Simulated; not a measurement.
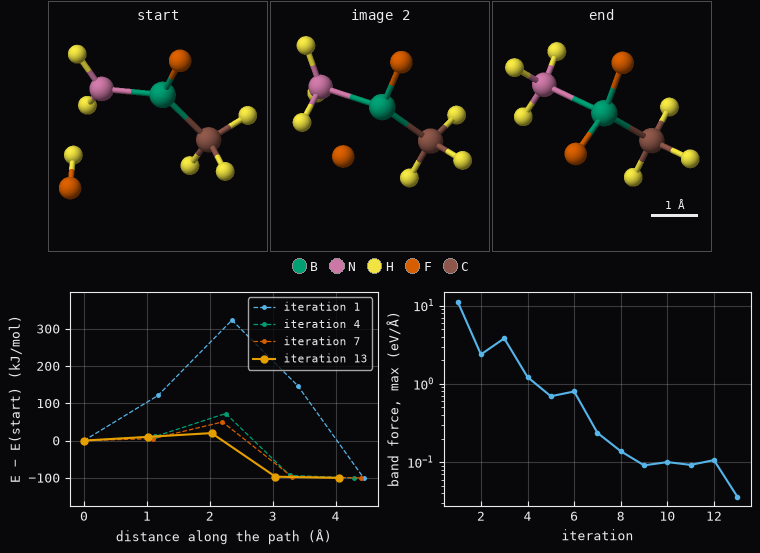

A nudged-elastic-band calculation for CH₆BF₂N. Images are numbered from 0 (start) to 4 (end). The plot follows the band through its iterations. A ball-and-stick model, seen at a tilt.

These are results of RHF/6-31G* in the program, not measurements. Run with 3 movable images; no climbing image; force threshold 0.05 eV/Å; iteration limit 60; starting path through a guess of the saddle point.

Question: How did the profile develop, and is the result final?

Answer: The run is converged, with reservations. The band converged in 13 iterations. The largest component of the band force went from 11 to 0.036 eV/Å. No image climbed, so unless symmetry puts the highest image on the saddle point, the true maximum along this path can be higher. So few images resolve the path coarsely. The first iteration put the highest image at 323.1 kJ/mol. The highest point, image 2, lies 20.1 kJ/mol above the start and 120.3 kJ/mol above the end; the end is at −100.2 kJ/mol relative to the start.

Limits of the set-up: Hartree-Fock leaves out electron correlation.

Run time: the run behind this (11 atoms in its input) took 46 s (wall time) on 2 threads of Intel Xeon Platinum 8223CL (Skylake/Cascade Lake), with a peak memory of 0.17 GiB. The host was shared with other jobs. The program was a development build.
